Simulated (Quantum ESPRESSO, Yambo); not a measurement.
# A GW chain in Yambo: LiBr (honeycomb monolayer), part 2 of 2

Wanted: ground state, empty states, screening and self-energy for LiBr (honeycomb monolayer).

Quantum ESPRESSO 7.5 and Yambo 5.3.0; PBE and many-body steps on it, plane waves. Known limits of the many-body steps: not at the basis limit.

So far. Step 3 (Bands along the symmetry lines): The gap is 5.237 eV, as in the run before at this level. Step 4 (Empty states on the mesh, 6×6×1 mesh, 364 bands): On this mesh the gap is 5.237 eV.

**5. Conversion and set-up**

This step: Yambo 5.3.0; conversion and set-up on PBE with spin-orbit coupling, plane waves, norm-conserving pseudopotentials.

The states are converted to the many-body program's format and the q mesh is built.

Run with:

```console
$ (cd o/x.save; p2y > p2y.log; mv SAVE ../..); yambo > setup.log
```

Log:

```text
 Yambo, version 5.3.0

 [02] CORE Variables Setup
 =========================

  [02.01] Unit cells
  ==================

  Cell kind             :  HCP
  Atoms in the cell     :  Li  Br
  number of Li atoms    :  1
  number of Br atoms    :  1

  List of atomic masses
  Mass of Li    :  6.940000
  Mass of Br    :  79.90400

  List of atomic coordinates    : [cc]
  Li1       : -0.14845E-09   4.6236       13.223      order 1
  Br1       :   4.00414   2.31179  13.23288  order 2

  Alat factors          :   8.00828   6.93538  26.45617 [a.u.]
  Direct lattice volume :   1469.39    [a.u.]
  Direct lattice vectors:  A[ 1 ]  A[ 2 ]  A[ 3 ]
   A[ 1 ]:   1.0000     -0.54495E-10   0.0000      [iru]
    8.0083     -0.37795E-09   0.0000      [cc]
   A[ 2 ]: -0.500000  1.000000  0.000000  [iru]
  -4.004141  6.935376  0.000000  [cc]
   A[ 3 ]:  0.000000  0.000000  1.000000  [iru]
    0.00000   0.00000  26.45617  [cc]

  Recip. lattice volume :  0.168812 [a.u.]
  Recip. lattice vectors:  B[ 1 ]  B[ 2 ]  B[ 3 ]
   B[ 1 ]:  1.000000  0.500000  0.000000  [iku]
   0.784586  0.452981 -0.000000  [cc]
   B[ 2 ]:  0.54495E-10   1.0000       0.0000      [iku]
   0.42756E-10  0.90596      -0.0000      [cc]
   B[ 3 ]:  0.000000  0.000000  1.000000  [iku]
  -0.000000 -0.000000  0.237494  [cc]

  [02.02] Symmetries
  ==================

  Inversion symmetry    : yes
  Spatial inversion     : no
  Inversion index       :   7
  K-space Time-reversal : yes
  Magnetic symmetries   : no
  Time-reversal derived K-space symmetries:   7  12
  Group table correct   : yes
  Symmetries units      :  [cc]

   [S  1]:   1.0000      0.72287E-27   0.0000      0.19968E-16   1.0000       0.0000       0.0000       0.0000       1.0000
   [S  2]: -0.500000  0.866025  0.000000 -0.866025 -0.500000  0.000000  0.000000  0.000000  1.000000
   [S  3]: -0.500000 -0.866025  0.000000  0.866025 -0.500000  0.000000  0.000000  0.000000  1.000000
   [S  4]:  -1.0000      0.94389E-10   0.0000      0.10899E-09   1.0000       0.0000       0.0000       0.0000       1.0000
   [S  5]:  0.500000  0.866025  0.000000  0.866025 -0.500000  0.000000  0.000000  0.000000  1.000000
   [S  6]:  0.500000 -0.866025  0.000000 -0.866025 -0.500000  0.000000  0.000000  0.000000  1.000000
   [S* 7]:  -1.0000     -0.72287E-27  -0.0000     -0.19968E-16  -1.0000      -0.0000      -0.0000      -0.0000      -1.0000
   [S* 8]:  0.500000 -0.866025 -0.000000  0.866025  0.500000 -0.000000 -0.000000 -0.000000 -1.000000
   [S* 9]:  0.500000  0.866025 -0.000000 -0.866025  0.500000 -0.000000 -0.000000 -0.000000 -1.000000
   [S*10]:   1.0000     -0.94389E-10  -0.0000     -0.10899E-09  -1.0000      -0.0000      -0.0000      -0.0000      -1.0000
   [S*11]: -0.500000 -0.866025 -0.000000 -0.866025  0.500000 -0.000000 -0.000000 -0.000000 -1.000000
   [S*12]: -0.500000  0.866025 -0.000000  0.866025  0.500000 -0.000000 -0.000000 -0.000000 -1.000000

  [02.03] Reciprocal space
[...]
K/Q-points units:
  rlu = crystal or reduced units; cc = cartesian coordinates; iku = interal k-units

  K [1]          [rlu]:  0.000000  0.000000  0.000000
         WF components:  16381
  K [2]          [rlu]:  0.94055E-27  0.16667       0.0000
         WF components:  16411
  K [3]          [rlu]: -0.47971E-26  0.33333       0.0000
         WF components:  16455
  K [4]          [rlu]:  0.87573E-26 -0.50000       0.0000
         WF components:  16436
  K [5]          [rlu]:  0.166667  0.166667  0.000000
         WF components:  16431
  K [6]          [rlu]:  0.166667  0.333333  0.000000
         WF components:  16453
  K [7]          [rlu]:  0.333333  0.333333  0.000000
         WF components:  16479

  [02.05] Energies & Occupations
  ==============================

  [X] === General ===
  [X] Electronic Temperature                        :  0.000000  0.000000 [eV K]
  [X] Bosonic    Temperature                        :  0.000000  0.000000 [eV K]
  [X] Finite Temperature mode                       : no
  [X] El. density                                   :  0.91852E+23 [cm-3]
  [X] Fermi Level                                   : -4.953323 [eV]

  [X] === Gaps and Widths ===
  [X] Conduction Band Min                           :  5.237113 [eV]
  [X] Valence Band Max                              :  0.000000 [eV]
  [X] Filled Bands                                  :  20
  [X] Empty Bands                                   :    21   364
  [X] Direct Gap                                    :  5.295379 [eV]
  [X] Direct Gap localized at k                     :  1
  [X] Indirect Gap                                  :  5.237113 [eV]
  [X] Indirect Gap between kpts                     :   7   1
  [X] Last valence band width                       :  0.223523 [eV]
  [X] 1st conduction band width                     :  2.036924 [eV]

  E @ K [1]:  [eV]
  -58.90138 -58.90138 -58.84936 -58.84936 -57.82775 -57.82775 -57.78177 -57.78177
[...]
occ @ K [1]
[...]
E @ K [2]:  [eV]
[...]
occ @ K [2]
[...]
E @ K [3]:  [eV]
[...]
occ @ K [3]
[...]
E @ K [4]:  [eV]
[...]
occ @ K [4]
[...]
E @ K [5]:  [eV]
[...]
occ @ K [5]
[...]
E @ K [6]:  [eV]
[...]
occ @ K [6]
[...]
E @ K [7]:  [eV]
[...]
occ @ K [7]
[...]
0.000000  0.000000  0.000000  0.000000  0.000000  0.000000  0.000000  0.000000
   0.000000  0.000000  0.000000  0.000000  0.000000  0.000000  0.000000  0.000000

 [03] Transferred momenta grid and indexing
 ==========================================

 IBZ Q-points                                      :   7
 BZ  Q-points                                      :   36

 K/Q-points units:
 rlu = crystal or reduced units; cc = cartesian coordinates; iku = interal k-units

 Q [1]          [rlu]:  0.000000  0.000000  0.000000
 Q [2]          [rlu]:  0.38429E-17  0.16667       0.0000
 Q [3]          [rlu]:  0.76857E-17  0.33333       0.0000
 Q [4]          [rlu]: -0.11529E-16 -0.50000       0.0000
 Q [5]          [rlu]:  0.166667  0.166667  0.000000
 Q [6]          [rlu]:  0.166667  0.333333  0.000000
 Q [7]          [rlu]:  0.333333  0.333333  0.000000

  [03.01] X indexes
  =================

   [03.01.01] Sigma indexes
   ========================

 [06] Game Over & Game summary
```

**6. Screening and self-energy, 6×6×1 mesh, 364 bands, screening to 142.9 eV**

Now the one-shot GW correction: screening in the RPA, then the self-energy of the levels asked for.

This step: G0W0 on PBE with spin-orbit coupling, plane waves, norm-conserving pseudopotentials.

gw3.in

```
HF_and_locXC
gw0
dyson
ppa
em1d
rim_cut
rim_w
RandQpts= 3000000
RandGvec= 100 RL
CUTGeo= "slab z"
RandGvecW= 9 RL
EXXRLvcs= 76 Ry
VXCRLvcs= 304 Ry
Chimod= "HARTREE"
% BndsRnXp
 1 | 364 |
%
NGsBlkXp= 10.5 Ry
% LongDrXp
 1 | 1 | 0 |
%
% GbndRnge
 1 | 364 |
%
DysSolver= "n"
ExtendOut
PPAPntXp= 27.21138 eV
% QPkrange
 7 | 7 | 17 | 24 |
 1 | 1 | 17 | 24 |
%
```

Run with:

```console
$ OMP_NUM_THREADS=1 mpirun -n 4 yambo -F gw3.in -J gw3 -C gw3 > gw3.log
```

Log:

```text
 Yambo, version 5.3.0

 [02] CORE Variables Setup
 =========================

  [... cell, symmetries and grids as in the set-up ...]

  [02.05] Energies & Occupations
  ==============================

  [X] === General ===
  [X] Electronic Temperature                        :  0.000000  0.000000 [eV K]
  [X] Bosonic    Temperature                        :  0.000000  0.000000 [eV K]
  [X] Finite Temperature mode                       : no
  [X] El. density                                   :  0.91852E+23 [cm-3]
  [X] Fermi Level                                   : -4.953323 [eV]

  [X] === Gaps and Widths ===
  [X] Conduction Band Min                           :  5.237113 [eV]
  [X] Valence Band Max                              :  0.000000 [eV]
  [X] Filled Bands                                  :  20
  [X] Empty Bands                                   :    21   364
  [X] Direct Gap                                    :  5.295379 [eV]
  [X] Direct Gap localized at k                     :  1
  [X] Indirect Gap                                  :  5.237113 [eV]
  [X] Indirect Gap between kpts                     :   7   1
  [X] Last valence band width                       :  0.223523 [eV]
  [X] 1st conduction band width                     :  2.036924 [eV]

 [03] Transferred momenta grid and indexing
 ==========================================

 IBZ Q-points                                      :   7
 BZ  Q-points                                      :   36

 K/Q-points units:
 rlu = crystal or reduced units; cc = cartesian coordinates; iku = interal k-units

 Q [1]          [rlu]:  0.000000  0.000000  0.000000
 Q [2]          [rlu]:  0.38429E-17  0.16667       0.0000
 Q [3]          [rlu]:  0.76857E-17  0.33333       0.0000
 Q [4]          [rlu]: -0.11529E-16 -0.50000       0.0000
 Q [5]          [rlu]:  0.166667  0.166667  0.000000
 Q [6]          [rlu]:  0.166667  0.333333  0.000000
 Q [7]          [rlu]:  0.333333  0.333333  0.000000

 [04] Coloumb potential Random Integration (RIM)
 ===============================================

 Performing RIM of v_slab

  [04.01] RIM initialization
  ==========================

  * Diagonal components only detected *

  8 x (sBL volume)        :  0.037514 [a.u.]
  sBZ random points       :  3000000
  Points outside the sBZ  :  24000829
  RL volume               :  0.168812 [a.u.]
  Integrated volume       :  0.168806 [a.u.]

  [04.02] RIM integrals
  =====================

  Gamma point sphere radius             :  0.035454 [a.u.]
  Points outside the sphere             :  2398884
  [Int_sBZ(q=0) 1/q^2]*(Vol_sBZ)^(-1/3) =:  7.363111
                                 should be <:  7.795600

  Summary of Coulomb integrals for non-metallic bands |Q|[au] RIM/Bare

  Q [1] 0.100000E-4 0.944521 * Q [2] 0.150994 0.945321
  Q [5] 0.261529 1.006885 * Q [3] 0.301987 1.012249
  Q [6] 0.399492 1.013943 * Q [4] 0.452981 1.012653
  Q [7] 0.523057 1.010462
  Non-periodic chartesian directions : none
  Optical renormalization            :  26.45617 [au]
  Polarizability dimension           : length

 [05] Coloumb potential CutOffslab
 =================================

 Cut directionsZ
 Slab Cutoff:Z
 Symmetry test passed : yes

 [06] Dipoles
 ============

  [06.01] Setup: observables and procedures
  =========================================

 [07] Dynamic Dielectric Matrix (PPA)
 ====================================

 [WR./gw3//ndb.pp]---------------------------------------------------------------
  Brillouin Zone Q/K grids (IBZ/BZ)                :    7   36    7   36
  RL vectors                                       :  19331 [WF]
  Coulomb cutoff potential                         : slab z
  Electronic Temperature                           :  0.000000 [K]
  Bosonic    Temperature                           :  0.000000 [K]
  PPA    diel. fun.  energies                      : Perdew, Burke & Ernzerhof(X)+Perdew, Burke & Ernzerhof(C)
  wavefunctions                                    : Perdew, Burke & Ernzerhof(X)+Perdew, Burke & Ernzerhof(C)
  Global Gauge                                     : length
  X matrix size                                    :   753
  X band range                                     :     1   364
  X e/h energy range                               : -1.000000 -1.000000 [eV]
  X Time ordering                                  : R
  X Hxc Kernel                                     : HARTREE
  X Drude frequency                                :  0.000000  0.000000
  X poles                                          :  100.0000 [o/o]
  RL vectors in the sum                            :  19331
  [r,Vnl] included                                 : yes
  Field direction                                  :  0.707107E-5  0.707107E-5   0.00000
  BZ energy Double Grid                            : no
  BZ energy DbGd points                            : 0
  BZ Q point size factor                           : -1.000000
  X Optical Averaged directions                    : none

 [08] Local Exchange-Correlation + Non-Local Fock
 ================================================

 [VXC] Plane waves :  131511
 [EXS] Plane waves :  16393

 QP @ state[ 1 ] K range:  1  1
 QP @ state[ 1 ] b range:  17  24
 QP @ state[ 2 ] K range:   7   7
 QP @ state[ 2 ] b range:  17  24

 [xc] Functional : Perdew, Burke & Ernzerhof(X)+Perdew, Burke & Ernzerhof(C)
 [xc] LIBXC used to calculate xc functional
  PP Number of Atomic Species                      :  2
  NLCC RL compoments                               :  131511
  PP Number of Atomic Species                      :  2
  NLCC RL compoments                               :  131511

 [xc] E_xc :  -14.19121 [Ha]
      E_xc :  -28.38241 [Ry]

  Local XC kind (lXC) : Perdew, Burke & Ernzerhof(X)+Perdew, Burke & Ernzerhof(C)
  Non-Local XC kind (nlXC) : Hartree-Fock

  Corrections @ K [1] :  [eV]
 <17|nlXC|17> = -18.93778  0.19194E-16 <17|lXC|17> = -13.69480  0.000000
 <18|nlXC|18> = -18.93778  0.17502E-16 <18|lXC|18> = -13.69480 -0.47204E-16
 <19|nlXC|19> = -19.50619  0.12919E-16 <19|lXC|19> = -14.32322 -0.19707E-16
 <20|nlXC|20> = -19.50619  0.35689E-17 <20|lXC|20> = -14.32322 -0.14676E-16
 <21|nlXC|21> = -2.299803 -0.52207E-18 <21|lXC|21> = -4.918139 -0.12981E-15
 <22|nlXC|22> = -2.299803  0.54293E-18 <22|lXC|22> = -4.918139 -0.11801E-16
 <23|nlXC|23> = -1.572803  0.10283E-19 <23|lXC|23> = -3.098289  0.35403E-16
 <24|nlXC|24> = -1.572803 -0.11723E-19 <24|lXC|24> = -3.098289  0.000000

  Corrections @ K [7] :  [eV]
 <17|nlXC|17> = -19.06552  0.18171E-17 <17|lXC|17> = -13.58008 -0.23602E-15
 <18|nlXC|18> = -18.57717 -0.22439E-16 <18|lXC|18> = -13.26648  0.47204E-16
 <19|nlXC|19> = -19.06008  0.11986E-16 <19|lXC|19> = -13.68511 -0.94408E-16
 <20|nlXC|20> = -19.04515 -0.21050E-16 <20|lXC|20> = -13.67943  0.000000
 <21|nlXC|21> = -1.632100 -0.27942E-18 <21|lXC|21> = -5.065210  0.000000
 <22|nlXC|22> = -1.637882  0.20720E-18 <22|lXC|22> = -5.062124 -0.59005E-17
 <23|nlXC|23> = -1.347884  0.17985E-18 <23|lXC|23> = -4.236125  0.47204E-16
 <24|nlXC|24> = -1.352302  0.15228E-18 <24|lXC|24> = -4.230385  0.23602E-16

  [08.01] Hartree-Fock occupations report
  =======================================

  [Hartree-Fock] === General ===
  [Hartree-Fock] Electronic Temperature             :  0.000000  0.000000 [eV K]
  [Hartree-Fock] Bosonic    Temperature             :  0.000000  0.000000 [eV K]
  [Hartree-Fock] Finite Temperature mode            : no
  [Hartree-Fock] El. density                        :  0.91852E+23 [cm-3]
  [Hartree-Fock] Fermi Level                        : -4.953323 [eV]

  [Hartree-Fock] === Gaps and Widths ===
  [Hartree-Fock] Conduction Band Min                :  5.692674 [eV]
  [Hartree-Fock] Valence Band Max                   : -0.048893 [eV]
  [Hartree-Fock] Filled Bands                       :  20
  [Hartree-Fock] Empty Bands                        :    21   364
  [Hartree-Fock] Direct Gap                         :  5.916197 [eV]
  [Hartree-Fock] Direct Gap localized at k          :  2
  [Hartree-Fock] Indirect Gap                       :  5.741567 [eV]
  [Hartree-Fock] Indirect Gap between kpts          :   4   2
  [Hartree-Fock] Last valence band width            :  5.316826 [eV]
  [Hartree-Fock] 1st conduction band width          :  5.014472 [eV]

 [09] Dyson equation: Newton solver
 ==================================

  [09.01] RIM-W interpolation
  ===========================

  [WARNING] RIM-W works only for 2D semiconductors with slab cutoff
  Found compatible q grid: 2D
  q_min[ 1 ]:  0.16667      0.10994E-11   0.0000     [rlu]
   0.166667  0.083333  0.000000 [iku]
  q_min[ 2 ]:  0.38429E-17  0.16667       0.0000     [rlu]
   0.90825E-11  0.16667       0.0000     [iku]
  G-vectors :  13
  G-vectors loaded:  139
  Number of interpolated frequencies:  2

  Evaluating coefficients q = 0
  Evaluating coefficients q = 0

  [09.02] RIM-W integrals
  =======================

  8 x (sBL volume)        :  0.037514 [a.u.]
  sBZ random points       :  3000000
  Points outside the sBZ  :  24000829
  RL volume               :  0.168812 [a.u.]
  Integrated volume       :  0.168806 [a.u.]

  [09.03] RIM integrals
  =====================

  Comparison between head Wc = W - v averages: < Wc > [au] RIM-W/RIM

   < -Wc [Q = 1] > 0.624518E-2 0.290885E-5 * < -Wc [Q = 2] > 0.001951 0.001888
   < -Wc [Q = 3] > 0.443765E-3 0.437098E-3 * < -Wc [Q = 4] > 0.159904E-3 0.158016E-3
   < -Wc [Q = 5] > 0.624516E-3 0.615617E-3 * < -Wc [Q = 6] > 0.226079E-3 0.223951E-3
   < -Wc [Q = 7] > 0.115084E-3 0.114618E-3

  Comparison between head Wc = W - v averages: < Wc > [au] RIM-W/RIM

   < -Wc [G = 1,G`=0] > 0.624518E-2 0.290885E-5 * < -Wc [G = 2,G`=0] >-0.716994E-3  0.00000
   < -Wc [G = 3,G`=0] >-0.716994E-3  0.00000 * < -Wc [G = 4,G`=0] > 0.499740E-4  0.00000
   < -Wc [G = 5,G`=0] > 0.499740E-4  0.00000 * < -Wc [G = 6,G`=0] >-0.340756E-4  0.00000
   < -Wc [G = 7,G`=0] >-0.340756E-4  0.00000 * < -Wc [G = 8,G`=0] >-0.600428E-6  0.00000
   < -Wc [G = 9,G`=0] >-0.287149E-5  0.00000 * < -Wc [G = 10,G`=0] >-0.638606E-6  0.00000
   < -Wc [G = 11,G`=0] >-0.634798E-6  0.00000 * < -Wc [G = 12,G`=0] >-0.296125E-5  0.00000
   < -Wc [G = 13,G`=0] >-0.687674E-6  0.00000

 [10] G0W0 (W PPA)
 =================

 [  GW  ] Bands range     :     1   364
 [GW/PPA] G damping       :  0.100000 [eV]

 QP @ state[ 1 ] K range:  1  1
 QP @ state[ 1 ] b range:  17  24
 QP @ state[ 2 ] K range:   7   7
 QP @ state[ 2 ] b range:  17  24

  Sc/G bands                                       :     1   364
  Sc/G damping                                     :  0.100000 ev
  Sc bands terminator                              : no
  Sx RL components                                 :  16393

  QP @ state[ 1 ] K range                          :  1  1
  QP @ state[ 1 ] b range                          :  17  24
  QP @ state[ 2 ] K range                          :   7   7
  QP @ state[ 2 ] b range                          :  17  24
  GF energies kind                                 : Perdew, Burke & Ernzerhof(X)+Perdew, Burke & Ernzerhof(C)
  GF WF`s kind                                     : Perdew, Burke & Ernzerhof(X)+Perdew, Burke & Ernzerhof(C)
  Xs energies kind                                 : Perdew, Burke & Ernzerhof(X)+Perdew, Burke & Ernzerhof(C)
  Xs WF`s kind                                     : Perdew, Burke & Ernzerhof(X)+Perdew, Burke & Ernzerhof(C)

 [14] Game Over & Game summary
```

Numbers from this step:

```yaml
g0w0_gap_on_the_points_computed: 9.664 eV
starting_gap_on_the_mesh: 5.237 eV
k_of_the_valence_top: 0, 0, 0
k_of_the_conduction_bottom: 0, 0, 0
least_direct_g0w0_gap_on_the_computed_points: 9.664 eV
z_at_the_valence_top: 0.8516
z_at_the_conduction_bottom: 0.9174
```

The gap on the mesh goes from 5.24 eV to 9.66 eV, a correction of +4.43 eV.

Limits: finite bands, cutoff and mesh. v1 is the top filled band, c1 the lowest empty one. Levels before and after the correction, in eV, zero at the valence-band top of each column:

```tsv
	conduction bottom	valence top
Kohn-Sham	5.24	0.00
G0W0	9.66	0.00
```

```tsv
	level	energy (eV)
Kohn-Sham	Γ v4-v3	-0.238
Kohn-Sham	Γ v2-v1	-0.058
Kohn-Sham	Γ c1-c2	5.237
Kohn-Sham	Γ c3-c4	6.667
G0W0	Γ v4-v3	-0.230
G0W0	Γ v2-v1	0.000
G0W0	Γ c1-c2	9.664
G0W0	Γ c3-c4	10.691
```

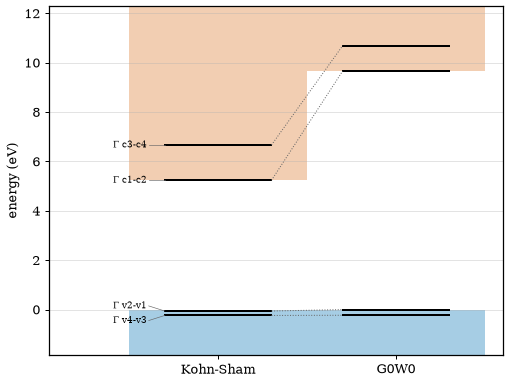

Levels before and after the correction. Shaded: valence and conduction bands.

**7. Where the time went**

Times are wall times on the hardware named with each run, good to a factor of about two.

```tsv
step	time	memory (GiB)
ground state	68 s	1.3
bands along the symmetry lines	71 s	0.82
empty states on the mesh	6.5 min	4.2
```

**8. Summary of results**

```
PBE gap              : 5.24 eV, indirect
G0W0 gap on the mesh : 9.66 eV
GW settings          : 6×6×1 mesh, 364 bands, screening to 142.9 eV, Godby-Needs plasmon pole
known limits         : not at the basis limit
```

G0W0 moves the gap on the mesh from 5.24 eV to 9.66 eV (+4.43 eV), with Z of 0.85 and 0.92 at the edges. Only 2 of the mesh's irreducible points were corrected, so a valley elsewhere could overtake. The dearest step here is «screening and self-energy». Bands and cutoff are finite, so the gap is not at the basis limit. The miss can reach some tenths of an eV and take either sign; the mesh is an error of its own. In the G0W0 run levels were corrected at 2 k points alone, so a gap called «on the mesh» is the least over those, and an edge elsewhere would be missed.

[Paths, hosts, dates, memory and timing lines, banners, echoed tables and standing remarks are left out of the program output.]

[Logs are printed without paths, hosts, clocks, repeated set-up lines and the standing remarks that a program may print on its own settings, such as how far it seeks lower states.]

[Runs of the session that timed out or met a known fault of the program may be left out.]

[Hosts, paths, dates, database ids (printed as entryN), source tags and the programs' standing remarks are cut or masked in the printed files.]
